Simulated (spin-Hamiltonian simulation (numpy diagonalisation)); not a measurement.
# A spin-3/2 vacancy: a simulated EPR spectrum

This powder spectrum is simulated, not measured: a spin Hamiltonian for a vacancy with spin 3/2 with chosen parameters was diagonalised for many field directions at 9.5 GHz.

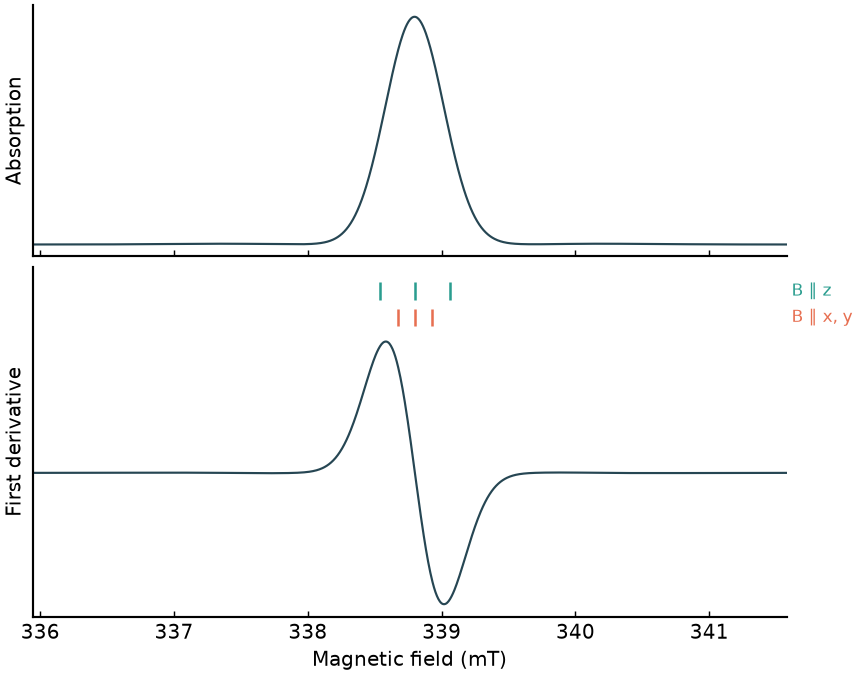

| parameter | value |
| --- | --- |
| electron spin S | 3/2 |
| g along x, y, z | 2.0034, 2.0034, 2.0034 |
| D, E (MHz) | −3.64, 0 |
| A(¹³C) along x, y, z (MHz) | 66.2, 66.2, 117 |
| isotopes | natural (1.1 % ¹³C) |
| microwave frequency (GHz) | 9.5 |
| line width, peak to peak (mT) | 0.4 |

The marks above the curve show where single crystallites absorb with the field along the named axis, hyperfine splitting left out. Only 1.1 % of C atoms are ¹³C, so its hyperfine splitting of 2.4 to 4.2 mT leaves no more than faint satellites. Zero-field splitting gives three transitions instead of one. With the field along z they lie 338.5 to 339.1 mT, 0.3 mT apart; for this axis the step is 2|D|/(g μ_B), so |D| = 3.64 MHz.
